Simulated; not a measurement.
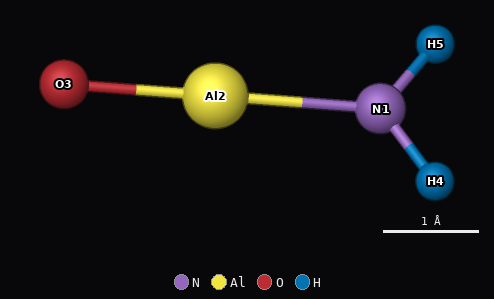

Fig. 1: The input geometry (ball-and-stick view, seen at a tilt; atoms are numbered from 1 in the order of the input). Sticks mark near contacts.

# AlNH₂O: single-point calculation

The run: single-point calculation of AlNH₂O. Method and program: PBE/def2-TZVPP, RKS.

The geometry was optimised with r2SCAN/def2-SVP.

Input:
```yaml
basis:
  gaussian:
    orbitals: def2-TZVPP
crystal:
  periodic: [false, false, false]
  atoms:
    - {symbol: N, position_ang: [-1.025816, 0.180765, -0.797751]}
    - {symbol: Al, position_ang: [0.379129, -0.013743, 0.243404]}
    - {symbol: O, position_ang: [1.664288, -0.193734, 1.196892]}
    - {symbol: H, position_ang: [-1.753574, -0.515291, -0.927310]}
    - {symbol: H, position_ang: [-1.227628, 1.003003, -1.358135]}
total_charge: 0
hamiltonian:
  xc: {name: PBE}
```

Launch command:
```bash
dft run input.yaml --threads 1 --pin off --max-ram 3480MiB --events-out events.jsonl --progress --plain --runs-dir runs
```

Log:
```
Functional definition: PBE
  name "PBE"
  parameter kappa = 0.804
  parameter beta = 0.06672455060314922
  exchange = pbe_x(kappa = kappa, mu = beta*pi^2/3)
  correlation = pbe_c(beta = beta)
693 factors; their error is unknown
mean field evaluation 1: about -10138.7363 eV, gradient 1.1e2 eV
mean field evaluation 2: about -9956.6395 eV, gradient 2.1e2 eV
mean field evaluation 4: about -10155.4933 eV, gradient 4.9e1 eV
mean field evaluation 8: about -10161.2923 eV, gradient 5.6e-1 eV
mean field evaluation 16: about -10161.2883 eV, gradient 2.3e-4 eV
mean field -10161.28825954 eV, -373.4204559695 hartree, gradient 1.8e-5 eV, S^2 0.000000; 0 other end points of the search recorded, 0 dependent functions left out
reference -10161.28829542 eV, -373.4204572883 hartree; 15, 15 occupied and 117, 117 virtual orbitals, 693 factors
Total energy: -10161.28829542 eV, -373.4204572883 hartree
```

Key numbers:

| quantity | value |
| --- | --- |
| outcome | converged |
| total energy | −373.420457 hartree |
| basis functions | 132 |
| SCF solution under orbital rotations | stable |
| hardware | 1 thread of Arm Neoverse V1, 24 GiB of memory available, shared host |
| wall time | 1.9 s |
| peak memory | 0.12 GiB |
